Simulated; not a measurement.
U²⁵⁺ (Z = 92, 67 electrons) in the configuration [Kr] 4d10 4f14 5s2 5p5 (open shells shared over both j by 2j + 1). Level of theory: Dirac Kohn-Sham, PBE, spin-unpolarised, spherical densities, finite nucleus. Computed with the in-house radial solver.

```
Z 92
configuration [Kr] 4d10 4f14 5s2 5p5 6s0 5d0
relativity Dirac
functional pbe,pbe
spin unpolarised
j_filling average
nucleus finite rms 5.8571 fm
c 137.035999084
```

Wanted: the large and small radial components of the 5p3/2 spinor.

The spinor has κ = −2: the large component has l = 1 and 3 radial nodes (r = 0.0624, 0.176 and 0.411 bohr), the small one has l = 2. The small component carries 0.12 % of the norm; ⟨r⟩ = 0.702 bohr and the eigenvalue is −735.7 eV.

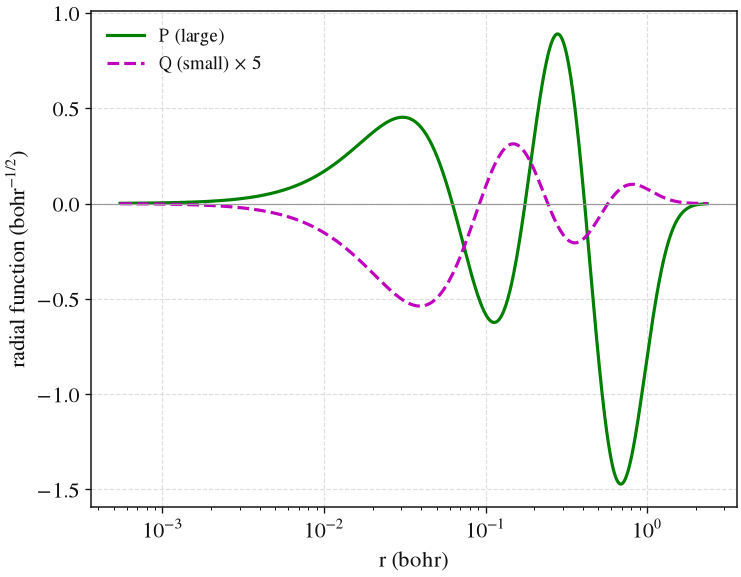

Timing: the run behind this took 3.5 s (wall time) on one thread (processor not recorded).
